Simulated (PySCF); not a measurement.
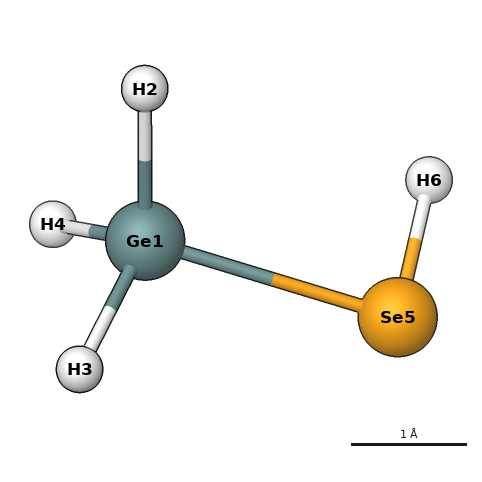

Orthographic view with a scale bar. The geometry was computed by an optimisation with PBE0-D4/def2-TZVP. No frequency run is at hand to confirm it as a minimum.

Give an XYZ file in the frame of the picture: x to the right, y up, z towards the viewer, origin at the mean of the atomic positions.

```xyz
6
GeH4Se
Ge  -0.55  -0.03   0.24
H   -0.56   1.29   1.00
H   -1.13  -1.16   1.10
H   -1.36   0.11  -1.06
Se   1.66  -0.70  -0.24
H    1.93   0.50  -1.04
```

Run time: the PBE0-D4/def2-TZVP relaxation behind this (6 atoms in its input) took 31 s (wall time) on 4 threads of Arm Neoverse V1. The host was shared with other jobs.
